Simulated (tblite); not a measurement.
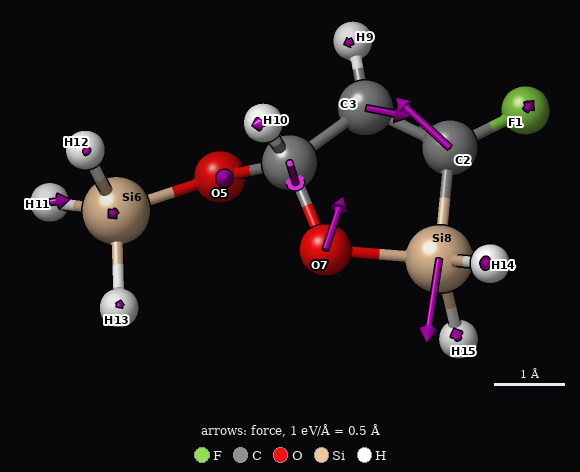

Starting geometry of C3H7FO2Si2 with the computed forces as purple arrows. A ball-and-stick model, seen at a tilt.

The calculation used tblite 0.8.0, GFN2-xTB geometry optimisation, gas phase. 

Is this structure relaxed? If not, where do the atoms go?

It isn't relaxed: the largest force vector, on a Si atom, is 2.82 eV/Å. The final displacements have little in common with the starting forces (cosine between the two patterns 0.11). An H atom moves most after the best rigid fit: 2.36 Å. By element the largest moves are H 2.36 Å, F 1.16 Å, O 1.12 Å, C 0.68 Å, Si 0.62 Å. Some distances before and after: C–Si 1.810 → 1.892 Å, C–O 1.432 → 1.375 Å, C–O 1.448 → 1.400 Å, O–Si 1.680 → 1.638 Å. Among the angles between lasting bonds that change: O–Si–H 109.0° → 97.2°, C–O–Si 117.5° → 128.6°, C–O–Si 110.9° → 116.7°. Among other motions, torsion angles change about C–O by about 110°. After 195 geometry steps the energy has fallen by 0.480 eV.

Cost: the GFN2-xTB geometry optimisation behind this (15 atoms in its input) took 1.5 s on one thread of Arm Neoverse V1, with a peak memory of 0.18 GiB. The host was shared with other jobs.
